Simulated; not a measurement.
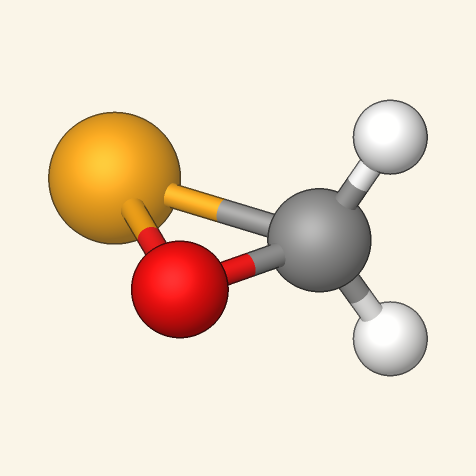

Ball-and-stick drawing of a structure. Colours: carbon grey, oxygen red, selenium orange, hydrogen white.

The geometry was computed by an optimisation with PBE0-D4/def2-TZVP. No frequency run is at hand to confirm it as a minimum.

What is the molecular formula?

CH2OSe, 5 atoms: 1 carbon, 2 hydrogen, 1 oxygen and 1 selenium.

Count the bonded pairs by element.

2 C–H, 1 C–O, 1 O–Se, 1 C–Se. Sticks follow a distance rule.

Give the symmetry (Schoenflies symbol).

Cs.

How many atoms are distinct by symmetry?

4: 1 C, 1 O, 1 Se, 2 H.

The parts below concern this one geometry. Atoms keep their numbers from picture to picture.

Geometry

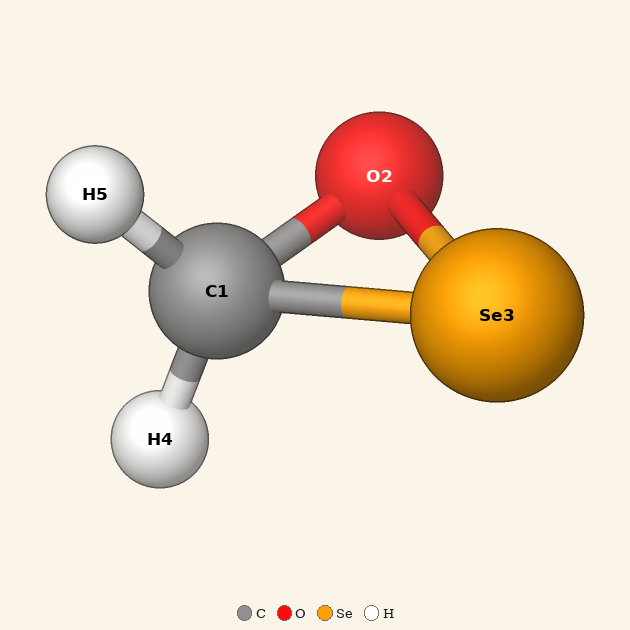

Atoms carry their numbers in the input. No frequency run is at hand to confirm it as a minimum.

What are the angles O2–C1–Se3, O2–C1–H4, Se3–C1–H4, H4–C1–H5, C1–O2–Se3, C1–Se3–O2?

```
    angle  degrees
O2–C1–Se3     66.9
 O2–C1–H4    116.4
Se3–C1–H4    115.3
 H4–C1–H5    117.0
C1–O2–Se3     70.7
C1–Se3–O2     42.3
```

Dipole moment

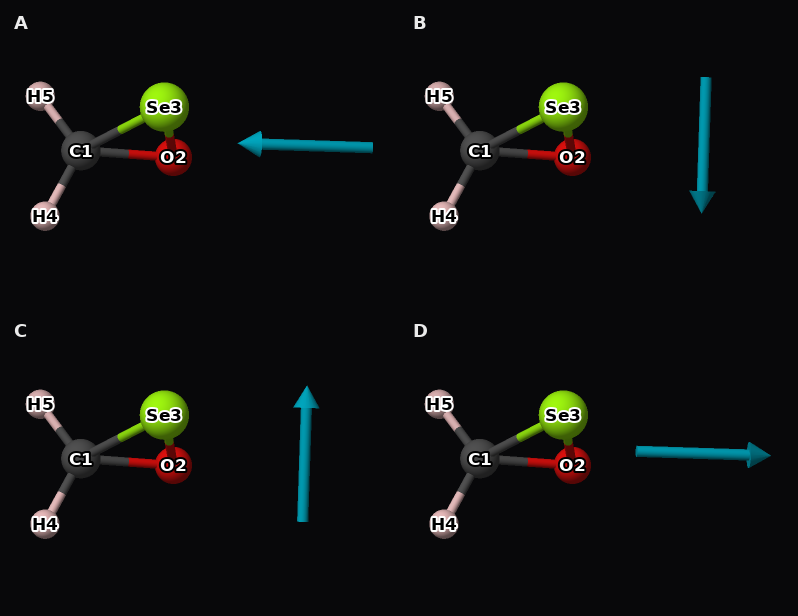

The same molecule four times, each with an arrow. No frequency run is at hand to confirm it as a minimum. Level of theory: RKS PBE0-D4/def2-TZVP.

Which arrow points along the dipole moment, from the negative to the positive end?

A. The dipole moment is 1.85 D; it points from the side of O2 to the side of H4, H5 (the outermost atoms at the two ends).

Electronic properties

No frequency run is at hand to confirm it as a minimum. Method: RKS PBE0-D4/def2-TZVPP.

Computed properties:

- HOMO energy (Kohn–Sham orbital): −6.54 eV
- LUMO energy (Kohn–Sham orbital): −2.03 eV
- HOMO–LUMO gap: 4.51 eV

Charges

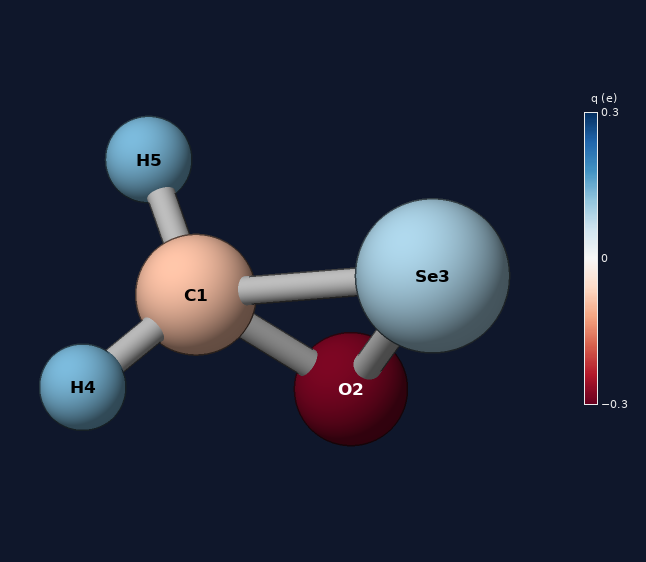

Atoms are coloured by their Mulliken charges. No frequency run is at hand to confirm it as a minimum. Method: RKS PBE0-D4/def2-TZVP.

List the Mulliken charges.

```
atom  value (e)
  C1      −0.09
  O2      −0.28
 Se3       0.10
  H4       0.14
  H5       0.14
```

Mulliken values depend strongly on the basis set and can even reverse the polarity of a bond.

Wall times with 5 atoms in the input: PBE0-D4/def2-TZVPP, 1.9 s; PBE0-D4/def2-TZVP, 16 s. They ran on 2 threads of Arm Neoverse V1. Launch command: `dft run in.yaml --threads 2 --pin off --events-out ev --progress --plain --max-ram 4352MiB`. The times give a sense of scale, and aren't a controlled comparison. The hosts were shared, and the program was a development build.
